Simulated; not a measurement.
# Sensitivity of the G0W0 gap of SnSeS (1T monolayer (Janus))

Aim: change settings of a G0W0 run on SnSeS (1T monolayer (Janus)) and see what moves.

Main program and level: unnamed code; G0W0 on PBE, plane waves, PAW; PAW set soft_1.

**1. Starting point**

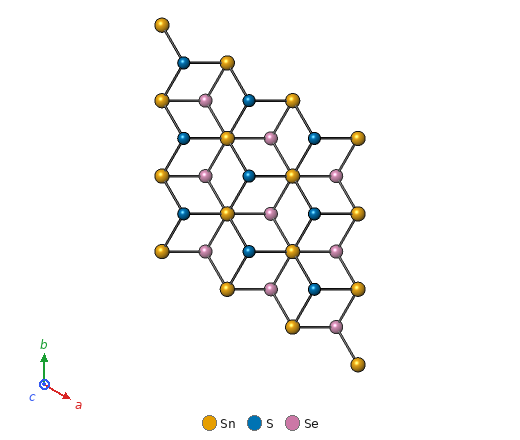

The cell as given, from above (tin orange, sulfur blue, selenium pink). 3×3×1 cells are drawn. Some periodic images of atoms are drawn too.

The cell holds 3 atoms: 1 Sn, 1 S and 1 Se. Cell: a = 3.788 Å, b = 3.788 Å, c = 29.300 Å, α = 90.0°, β = 90.0°, γ = 120.0°. Vacuum lies along c.

The structure was relaxed with PBE. The runs that relaxed it are not among those shown. The Coulomb interaction is cut off across the vacuum.

**2. The base run: 6×6×1 mesh, 328 empty bands, screening to 54 eV, PAW set soft_1 files**

G0W0 replaces the xc potential by the self-energy, built once from these orbitals. Only a window of levels is corrected, while the sums run over the empty bands that the input names. This step takes PAW set soft_1 files.

The input, input.yaml:

```yaml
crystal:
  lattice:
    - [3.7883324457, 0.0, 0.0]
    - [-1.8941662229, 3.280792136, 0.0]
    - [0.0, 0.0, 29.3]
  atoms:
    - { symbol: Sn, position: [0.0, 0.0, 0.5026720531] }
    - { symbol: S, position: [0.3333333333, 0.6666666667, 0.5523797942] }
    - { symbol: Se, position: [0.6666666667, 0.3333333333, 0.4476202058] }
  periodic: [true, true, false]
kpoints:
  mp_grid: { grid: [6, 6, 1] }
hamiltonian:
  xc: pbe
  pseudopotentials: { kind: paw, paw: { folder: soft_1 } }
scf:
  occupations: { method: fixed }
gw:
  n_empty_bands: 328
  ecut_chi: 54.0
  qp_bands: [v2, c2]
  qp_kpoints: band_edges
  screening: { model: contour_deformation }
```

Run with:

```bash
dft run input.yaml --threads 8 --pin off --max-ram 17510MiB --backend cpu --events-out ev --progress --plain --runs-dir out
```

Numbers of over 12 decimals in the logs are rounded to 6 here.

What it wrote:

```text
Engine: dft, aarch64-unknown-linux-gnu
Pseudopotentials: kind: paw
Pseudopotential: Sn, paw, valence charge 14, recommended cutoff 420 eV (normal), soft_1/Sn.paw
Pseudopotential: S, paw, valence charge 6, recommended cutoff 420 eV (normal), soft_1/S.paw
Pseudopotential: Se, paw, valence charge 16, recommended cutoff 420 eV (normal), soft_1/Se.paw
Functional definition: PBE
  parameter kappa = 0.804
  parameter beta = 0.066725
  exchange = pbe_x(kappa = kappa, mu = beta*pi^2/3)
  correlation = pbe_c(beta = beta)
Crystal: 3 atoms, lattice volume = 364.162 Å³
Basis set: ecut = 420 eV, 7093 PW (Γ)
Bands: 22, of which v1, the nominal top of the filled ones, is band 18 counted from 1 (17 counted from 0)
Symmetry: 6 space group operations
Space group: P3m1 (ITA 156), of the structure as read, at distance tolerance 7.1e-5 Å
k-points: 7 of 36 (time reversal used)
Non-local potential: Sn, projectors of the file, l = 0: 2, l = 1: 2, l = 2: 2, l = 3: 1
Non-local potential: S, projectors of the file, l = 0: 2, l = 1: 2, l = 2: 1
Non-local potential: Se, projectors of the file, l = 0: 2, l = 1: 2, l = 2: 3, l = 3: 1
PAW form: soft (Blöchl's): semilocal exchange-correlation on the pseudo side does not see the compensation charge
PAW one-centre angular grid: Sn, 590 points (default); XC on 64 Gauss nodes
PAW one-centre angular grid: S, 110 points (default); XC on 64 Gauss nodes
PAW one-centre angular grid: Se, 590 points (default); XC on 64 Gauss nodes
Initial density: superposition of atomic densities (neutral atoms: chi_scale 0, normalization atom)
Initial wavefunctions: pseudopotential atomic-orbital guess
Functional: x = pbe(κ = 0.804, μ = 0.219515), c = pbe(β = 0.066725)
SCF iter   1: F=—  HF=-12396.886376 eV  |F-HF|=—  |Δ(HF+E_count)|=         —  Δρ=1.59e-2  dr2=1.52e0  ethr=3.10e-3  ⟨swp⟩=8.1  Hψ=810  notcnv=0  defer=13
preconditioner: auto → none  [insulator: Δε(μ)=1.217 eV  Ē_g=15.286 eV  n_scr=16 (ndim 8)  ℏωp=9.9 eV  f_vac=0.763  ε∞_Penn≈1.4]
SCF iter   2: F=—  HF=-12396.626227 eV  |F-HF|=—  |Δ(HF+E_count)|=   2.60e-1  Δρ=9.11e-3  dr2=1.19e0  ethr=3.10e-3  ⟨swp⟩=5.0  Hψ=426  notcnv=0  defer=11
SCF iter   3: F=—  HF=-12396.720660 eV  |F-HF|=—  |Δ(HF+E_count)|=   9.44e-2  Δρ=8.17e-3  dr2=2.37e0  ethr=3.10e-3  ⟨swp⟩=5.4  Hψ=319  notcnv=0  defer=13
SCF iter   4: F=—  HF=-12396.477219 eV  |F-HF|=—  |Δ(HF+E_count)|=   2.43e-1  Δρ=3.81e-3  dr2=9.59e-2  ethr=3.10e-3  ⟨swp⟩=4.1  Hψ=263  notcnv=0  defer=13
SCF iter   5: F=—  HF=-12396.469258 eV  |F-HF|=—  |Δ(HF+E_count)|=   7.96e-3  Δρ=1.68e-3  dr2=6.69e-3  ethr=2.66e-4  ⟨swp⟩=4.0  Hψ=272  notcnv=0  defer=14
SCF iter   6: F=—  HF=-12396.470003 eV  |F-HF|=—  |Δ(HF+E_count)|=   7.44e-4  Δρ=3.23e-4  dr2=2.98e-4  ethr=1.86e-5  ⟨swp⟩=4.1  Hψ=277  notcnv=0  defer=14
[...]
Fermi energy:    -6.252340 eV
--- Per-component energies (eV) ---
  E_band       = -979.899365
  E_kinetic    = 382.991236
  E_local      = -59618.031331  (includes V_loc(G=0)·N_el)
  E_nonlocal   = -174.888590
  E_hartree    = 29602.962077
  E_xc         = -298.188357
  E_vxc        = -251.235010  (∫ρ·V_xc dr)
  E_paw        = -7110.302315  (= ΣΔE_a)
  E_vpaw       = -524.629805  (= ΣTr[D̂ρ^β])
  E_aug_tail   = -0.000088  (compensation charges beyond the density's cutoff)
  E_ewald      = 24818.987297
  E_smearing   = -0.000000  (= −TS)
  E_closure    = -0.000000  (closes the sum)
  Σ components = -12396.470069   (vs F -12396.470069, Δ=0.00e0)
--- Band table (eV; the first three rows and the last of 7) ---
  k-point 0: bands = [... 14 lower, -7.1456, -7.1456, -6.2523, -6.2523, -4.5987, -2.9803, -1.4558, -1.4558]
  k-point 1: bands = [... 14 lower, -7.6411, -7.4674, -7.1672, -6.3101, -3.9810, -2.2161, -1.1830, -0.9099]
  k-point 2: bands = [... 14 lower, -8.4407, -8.3477, -6.9789, -6.5291, -4.7786, -1.9088, -0.5743, -0.3194]
  k-point 6: bands = [... 14 lower, -9.7748, -9.4853, -7.1600, -7.0216, -4.2243, -0.7617, -0.6465, 0.4700]
--- G₀W₀: contour deformation, 7 samples at zero and on the imaginary axis and 3 off it, 36 q-points, 328 empty bands' worth ---
  eigenvalues of the whole cell's RPA ε∞ on this k-mesh (on a slab, of 1 + 4πα/V) = 1.1645, 2.9567, 2.9567; static W/v taken at q = 0 is 0.539796
  gw.qp_kpoints: band_edges: 6 of 7 stored k-points solved, in 1 pass; an edge of the gap read off the rows below is read off those points alone
    valence top: of the k-points left out ik 5 came nearest to being solved in a further pass, in band 18 (counted from 1, as in the quasiparticle table): it holds the edge there only if its correction is more favourable than any solved in that band by at least 0.545 eV; those differ by 0.106 eV
    conduction bottom: of the k-points left out ik 5 came nearest to being solved in a further pass, in band 19 (counted from 1, as in the quasiparticle table): it holds the edge there only if its correction is more favourable than any solved in that band by at least 0.847 eV; those differ by 0.143 eV
    ik  band        ε_KS         Σx   Σc(E_QP)       V_xc       Z   E_QP_lin       E_QP  E_QP is
     0    17     -6.2523   -17.5309     1.7058   -15.4594  0.7228    -6.6228    -6.6181  root
     0    18     -6.2523   -17.5309     1.7058   -15.4594  0.7228    -6.6228    -6.6181  root
     0    19     -4.5987   -11.1598    -2.6932   -14.5871  0.7576    -3.8490    -3.8646  root
     0    20     -2.9803    -8.1181    -3.5264   -12.2862  0.7677    -2.3250    -2.3386  root
     1    17     -7.1672   -16.9280     2.4137   -14.0125  0.7001    -7.6825    -7.6691  root
     1    18     -6.3101   -17.5848     1.7580   -15.4686  0.7200    -6.6728    -6.6683  root
     1    19     -3.9810   -11.7779    -2.9485   -15.5506  0.7361    -3.1283    -3.1568  root
     1    20     -2.2161    -7.8041    -3.5927   -12.0491  0.7663    -1.5532    -1.5637  root
[...]
6    17     -7.1600   -17.2951     2.4127   -14.4307  0.6894    -7.6210    -7.6117  root
     6    18     -7.0216   -17.1464     2.1590   -14.5230  0.7052    -7.4968    -7.4861  root
     6    19     -4.2243   -11.1705    -2.9897   -14.9754  0.7313    -3.3808    -3.4090  root
     6    20     -0.7617    -7.8342    -3.8882   -12.4254  0.7494    -0.0301    -0.0588  root
[key lines of the parts left out:]
SCF converged after 9 iterations
Free energy (F): -12396.470069 eV
```

Run time: 1.7 min. Hardware: 8 threads of Arm Neoverse V1, shared host; peak memory 5 GiB; 13 min of CPU time.

This step gave:

```
bands summed                                 : 346
plane waves in the screening matrix          : 323
q-points in the mesh                         : 36
G0W0 gap on the mesh                         : 2.035 eV
k of the valence top                         : 0, 0, 0
k of the conduction bottom                   : 0, -0.5, 0
starting gap on the mesh                     : 0.9725 eV
Z at the valence top                         : 0.7228
Z at the conduction bottom                   : 0.7483
least direct G0W0 gap on the computed points : 2.450 eV
```

The gap on the mesh goes from 0.97 eV to 2.03 eV, a correction of +1.06 eV. Between the two edge states, bare exchange in place of the xc potential would open the gap by 5.40 eV, and correlation takes back 4.34 eV.

**3. Variant: frequency model**

Changes to input.yaml since step 2:

```diff
@@ -22,2 +22,2 @@
   qp_kpoints: band_edges
-  screening: { model: contour_deformation }
+  screening: { model: godby_needs }
```

What it wrote:

```text
[...]
Crystal: 3 atoms, lattice volume = 364.162 Å³
Basis set: ecut = 420 eV, 7093 PW (Γ)
Bands: 22, of which v1, the nominal top of the filled ones, is band 18 counted from 1 (17 counted from 0)
[... 1 set-up line as in the run before ...]
[...]
k-points: 7 of 36 (time reversal used)
[...]
SCF iter   1: F=—  HF=-12396.886376 eV  |F-HF|=—  |Δ(HF+E_count)|=         —  Δρ=1.59e-2  dr2=1.52e0  ethr=3.10e-3  ⟨swp⟩=8.1  Hψ=810  notcnv=0  defer=13
[...]
SCF iter   9: F=-12396.470069 eV  HF=-12396.470070 eV  |F-HF|=5.51e-8  |Δ(HF+E_count)|=   5.42e-7  Δρ=4.76e-6  dr2=8.13e-8  ethr=2.78e-10  ⟨swp⟩=17.1  Hψ=1042  notcnv=0
SCF 1 converged in 9 iterations: F = -12396.470069 eV  dr2 = 8.13e-8
[...]
NSCF: frozen V_eff on 7 k-points
G₀W₀ screening: q 1/7
[... further progress lines ...]
SCF converged after 9 iterations
Free energy (F): -12396.470069 eV
[...]
Internal energy: -12396.470069 eV  (E = F + TS)
E sigma→0 (E₀):  -12396.470069 eV
Fermi energy:    -6.252340 eV
[...]
--- Band table (eV; the first three rows and the last of 7) ---
  k-point 0: bands = [... 14 lower, -7.1456, -7.1456, -6.2523, -6.2523, -4.5987, -2.9803, -1.4558, -1.4558]
  k-point 1: bands = [... 14 lower, -7.6411, -7.4674, -7.1672, -6.3101, -3.9810, -2.2161, -1.1830, -0.9099]
  k-point 2: bands = [... 14 lower, -8.4407, -8.3477, -6.9789, -6.5291, -4.7786, -1.9088, -0.5743, -0.3194]
  k-point 6: bands = [... 14 lower, -9.7748, -9.4853, -7.1600, -7.0216, -4.2243, -0.7617, -0.6465, 0.4700]
--- G₀W₀: ω_p = 30.5700 eV, 36 q-points, 328 empty bands' worth ---
[...]
GN-PPA: 1557226/3877333 pairs with Re ω̃² < 0 across q-mesh
[...]
0    17     -6.2523   -17.5309     1.6730   -15.4594  0.7753    -6.6523    -6.6509  root
     0    18     -6.2523   -17.5309     1.6730   -15.4594  0.7753    -6.6523    -6.6509  root
     0    19     -4.5987   -11.1598    -2.6287   -14.5871  0.7989    -3.7957    -3.8001  root
     0    20     -2.9803    -8.1181    -3.5378   -12.2862  0.8074    -2.3468    -2.3500  root
     1    17     -7.1672   -16.9280     2.3231   -14.0125  0.7672    -7.7633    -7.7597  root
     1    18     -6.3101   -17.5848     1.7283   -15.4686  0.7722    -6.6994    -6.6980  root
     1    19     -3.9810   -11.7779    -2.8321   -15.5506  0.7862    -3.0337    -3.0405  root
     1    20     -2.2161    -7.8041    -3.5864   -12.0491  0.8065    -1.5531    -1.5574  root
[...]
6    17     -7.1600   -17.2951     2.3237   -14.4307  0.7631    -7.7035    -7.7008  root
     6    18     -7.0216   -17.1464     2.0814   -14.5230  0.7683    -7.5666    -7.5637  root
     6    19     -4.2243   -11.1705    -2.8724   -14.9754  0.7834    -3.2847    -3.2917  root
     6    20     -0.7617    -7.8342    -3.8437   -12.4254  0.7954    -0.0066    -0.0143  root
```

Elapsed: 87 s, on 8 threads; peak memory 5 GiB.

The G0W0 gap on the mesh is 2.122 eV.

Against the base:

```tsv
setting	base	variant
frequency model	contour deformation	plasmon pole
```

```tsv
quantity	variant	base
starting gap on the mesh	0.973	0.973
G0W0 gap on the mesh	2.122	2.035
least direct G0W0 gap on the computed points	2.552	2.450
Z at the valence top	0.775	0.723
Z at the conduction bottom	0.792	0.748
```

**4. Outcome**

| Item | Value |
| --- | --- |
| base | 2.03 eV, 1.7 min |
| frequency model | 2.12 eV, 87 s |

**Reading.** Frequency model: the gap moves by +0.09 eV. All runs here use a coarse mesh and modest cutoffs; they test settings and are not final values. The mesh in the plane is coarse for a sheet; gap and any exciton binding can still move on denser ones. The many-body steps are scalar-relativistic: spin-orbit coupling is not in them.

[Paths, hosts, dates, memory and timing lines, banners, echoed tables and standing remarks are left out of the program output.]

[Logs are printed without paths, hosts, clocks, repeated set-up lines and the standing remarks that a program may print on its own settings, such as how far it seeks lower states.]

[Runs of the session that timed out or met a known fault of the program may be left out.]

[Cells called generated may have been cut or substituted from an entry of the Crystallography Open Database or the Materials Project.]

[Hosts, paths, dates, database ids (printed as entryN), source tags and the programs' standing remarks are cut or masked in the printed files.]
